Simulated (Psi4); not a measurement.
# HOF (hypofluorous acid) at wB97M-V/aug-cc-pVTZ

What is the vertical singlet–triplet gap of HOF (hypofluorous acid) at wB97M-V/aug-cc-pVTZ? 

Program for the calculation: Psi4 1.11.

1 further run of the same task is left out (set aside as unsound or not needed).

### Step 1. The molecule

HOF: 3 atoms, total charge 0, spin state singlet. SMILES: `OF`. The shape is that of a PBE0-D4/def2-TZVP optimisation.

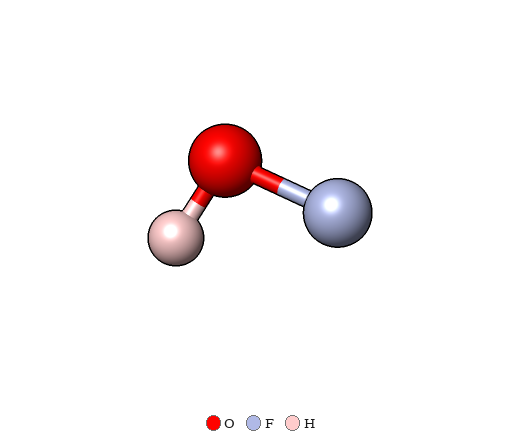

Viewed from a chosen angle; oxygen red, fluorine light blue, hydrogen pink.

### Step 2. A single-point energy at wB97M-V/aug-cc-pVTZ

fho.py

```python
import psi4

psi4.set_memory(2200000000)
psi4.set_num_threads(1)
psi4.set_output_file('output.dat', False)

mol = psi4.geometry("""
O      0.430590    -0.210340     0.216330
F     -0.221910     1.014620    -0.010980
H     -0.208690    -0.804280    -0.205350
symmetry c1
no_reorient
no_com
""")

psi4.set_options({
    'basis': 'aug-cc-pVTZ',
    'reference': 'rks',
    'puream': True,
    'e_convergence': 1e-09,
    'd_convergence': 1e-08,
    'scf_type': 'pk',
    'dft_radial_points': 99,
    'dft_spherical_points': 590,
})

E = psi4.energy("wb97m-v")
print(f'wb97m-v energy: {E:.10f} Eh')
for k, v in sorted(psi4.core.scalar_variables().items()):
    print(f'{k:45s} {v:18.10f}')
```

Started as:

```
$ python fho.py
```

output.dat:

```text
[...]
  Running in c1 symmetry.
[...]
  Nuclear repulsion =   34.062701107921036
[...]
  Multiplicity = 1
[...]
  Nalpha       = 9
  Nbeta        = 9
[...]
    Number of basis functions: 115
[...]
   @RKS iter   1:  -175.51897338556262   -4.90301e-01   3.00391e-03 ADIIS/DIIS
[...]
   @RKS iter  11:  -175.56297733870829   -2.43858e-11   6.69215e-09 DIIS
[...]
    Orbital Energies [Eh]
    ---------------------
    Doubly Occupied:
       1A    -24.955029     2A    -19.450328     3A     -1.398866
       4A     -1.109400     5A     -0.689201     6A     -0.619534
       7A     -0.599617     8A     -0.502182     9A     -0.435625
[...]
  @RKS Final Energy:  -175.56297733870829
   => Energetics <=
    Nuclear Repulsion Energy =             34.0627011079210362
    One-Electron Energy =                -310.8946477009928344
    Two-Electron Energy =                 115.3014558534803058
    DFT Exchange-Correlation Energy =     -14.1085344979551053
    Empirical Dispersion Energy =           0.0000000000000000
    VV10 Nonlocal Energy =                  0.0760478988382873
    Total Energy =                       -175.5629773387082935
[...]
 Multipole Moments:
 ------------------------------------------------------------------------------------
     Multipole            Electronic (a.u.)      Nuclear  (a.u.)        Total (a.u.)
 ------------------------------------------------------------------------------------
 L = 1.  Multiply by 2.5417464519 to convert [e a0] to [Debye]
 Dipole X            :         -2.6700172            2.3410683           -0.3289489
 Dipole Y            :        -13.1798031           12.5564364           -0.6233667
 Dipole Z            :         -2.9478583            2.6956376           -0.2522207
 Magnitude           :                                                    0.7486045
[...]
```

On the terminal:

```text
wb97m-v energy: -175.5629773387 Eh
CURRENT ENERGY                                   -175.5629773387
CURRENT REFERENCE ENERGY                         -175.5629773387
DD SOLVATION ENERGY                                 0.0000000000
DFT FUNCTIONAL TOTAL ENERGY                      -175.5629773387
DFT TOTAL ENERGY                                 -175.5629773387
DFT VV10 ENERGY                                     0.0760478988
DFT XC ENERGY                                     -14.1085344980
GRID ELECTRONS ALPHA                                9.0000000164
GRID ELECTRONS BETA                                 9.0000000164
GRID ELECTRONS TOTAL                               18.0000000329
NUCLEAR REPULSION ENERGY                           34.0627011079
ONE-ELECTRON ENERGY                              -310.8946477010
PCM POLARIZATION ENERGY                             0.0000000000
PE ENERGY                                           0.0000000000
SCF ITERATION ENERGY                             -175.5629773387
SCF ITERATIONS                                     11.0000000000
SCF TOTAL ENERGY                                 -175.5629773387
TWO-ELECTRON ENERGY                               115.3014558535
XC GRID RADIAL POINTS                              99.0000000000
XC GRID SPHERICAL POINTS                          590.0000000000
XC GRID TOTAL POINTS                           171958.0000000000
```

Run time: 38 s. Hardware: 1 thread of Intel Xeon Platinum 8488C (Sapphire Rapids), shared host; peak memory 0.95 GiB.

### Step 3. The triplet, same level

fho.in

```
memory 2200 mb

molecule mol {
  0 3
  O
  F 1 1.406397
  H 1 0.969153 2 99.05738
  symmetry c1
  no_reorient
  no_com
}

set globals {
  reference uks
  puream true
  e_convergence 1e-09
  d_convergence 1e-08
  scf_type pk
  dft_radial_points 99
  dft_spherical_points 590
  maxiter 100
}

energy_value, wavefunction = energy("wb97m-v/aug-cc-pVTZ", return_wfn=True)
print_variables()
```

Started as:

```
$ psi4 -n 1 fho.in fho.out
```

fho.out:

```text
[...]
  Running in c1 symmetry.
[...]
  Nuclear repulsion =   34.062705558208670
[...]
  Multiplicity = 3
[...]
  Nalpha       = 10
  Nbeta        = 8
[...]
    Number of basis functions: 115
[...]
   @UKS iter   1:  -175.37907853719594   -3.50406e-01   2.73718e-03 ADIIS/DIIS
[...]
   @UKS iter  14:  -175.41851705471996   -8.78231e-12   4.10577e-09 DIIS
[...]
   @S^2 Observed:                2.009423827E+00
[...]
    Orbital Energies [Eh]
    ---------------------
    Alpha Occupied:
       1A    -24.920863     2A    -19.466868     3A     -1.409337
       4A     -1.153871     5A     -0.726273     6A     -0.654344
       7A     -0.636546     8A     -0.508914     9A     -0.494494
      10A     -0.288441
    Alpha Virtual:
      11A      0.006598    12A      0.097117    13A      0.101200
      14A      0.117402    15A      0.140076    16A      0.188591
      17A      0.206259    18A      0.209832    19A      0.226225
      20A      0.236057    21A      0.300595    22A      0.349127
      23A      0.378340    24A      0.554645    25A      0.630187
[...]
  @UKS Final Energy:  -175.41851705471996
   => Energetics <=
    Nuclear Repulsion Energy =             34.0627055582086697
    One-Electron Energy =                -310.8836560155313009
    Two-Electron Energy =                 115.4716211094123111
    DFT Exchange-Correlation Energy =     -14.1451741127734767
    Empirical Dispersion Energy =           0.0000000000000000
    VV10 Nonlocal Energy =                  0.0759864059638385
    Total Energy =                       -175.4185170547199561
[...]
 Multipole Moments:
 ------------------------------------------------------------------------------------
     Multipole            Electronic (a.u.)      Nuclear  (a.u.)        Total (a.u.)
 ------------------------------------------------------------------------------------
 L = 1.  Multiply by 2.5417464519 to convert [e a0] to [Debye]
 Dipole X            :          0.2487935           -0.8972517           -0.6484582
 Dipole Y            :         -0.9620488            1.4689612            0.5069124
 Dipole Z            :         -0.0000000            0.0000000           -0.0000000
 Magnitude           :                                                    0.8230785
[...]
```

Wall time 61 s (1 thread of Intel Xeon Platinum 8488C (Sapphire Rapids), shared host); peak memory 0.95 GiB.

### Step 4. What came out

Level: wB97M-V/aug-cc-pVTZ.

```
                                        quantity          value
                           singlet: total energy  -175.56298 Eh
                          singlet: dipole moment         1.90 D
                            singlet: HOMO energy      -11.85 eV
                            singlet: LUMO energy        0.22 eV
                          singlet: HOMO–LUMO gap       12.08 eV
                           triplet: total energy  -175.41852 Eh
                          triplet: dipole moment         2.09 D
     triplet: HOMO energy (highest over α and β)       -7.85 eV
      triplet: LUMO energy (lowest over α and β)       -2.41 eV
                                   triplet: ⟨S²⟩          2.009
vertical energy of the triplet above the singlet       3.931 eV
```

In words: At this shape the triplet lies 3.93 eV (379 kJ/mol) above the singlet.
